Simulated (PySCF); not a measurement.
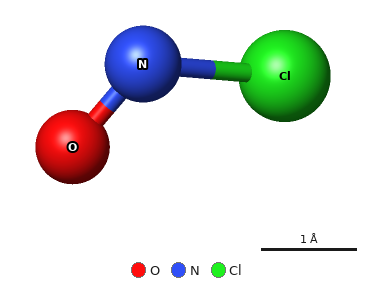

NOCl, before the relaxation. A ball-and-stick model, seen at a tilt.

The start comes from GFN2-xTB. Its atoms were then displaced at random by about 0.01 Å.

Theory: PBE0-D3(BJ)/def2-TZVP geometry optimisation, gas phase in PySCF 2.14.0, density-fitted response routines.

```xyz
3

O    -1.1027   -0.3252    0.0018
N    -0.2694    0.4797   -0.0143
Cl    1.3781   -0.1894   -0.0067
```

Predict the outcome.

Answer. The largest move after the best rigid fit is that of Cl3, 0.10 Å. By element the largest moves are Cl 0.10 Å, N 0.07 Å, O 0.03 Å. Among the contacts that change: N2–Cl3 1.778 → 1.943 Å, O1–N2 1.159 → 1.126 Å. The energy falls by 12.5 kJ/mol in 5 geometry steps.

Final geometry:

```xyz
3

O    -1.1329   -0.3124    0.0017
N    -0.3381    0.4858   -0.0142
Cl    1.4770   -0.2083   -0.0067
```

The end point in the same view:

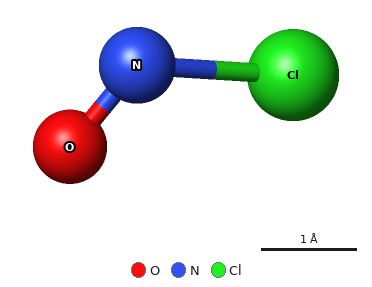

Run time: the PBE0-D3(BJ)/def2-TZVP geometry optimisation behind this (3 atoms in its input) took 9 s of wall time on one thread of Arm Neoverse V2, with a peak memory of 0.38 GiB. The host was shared with other jobs.
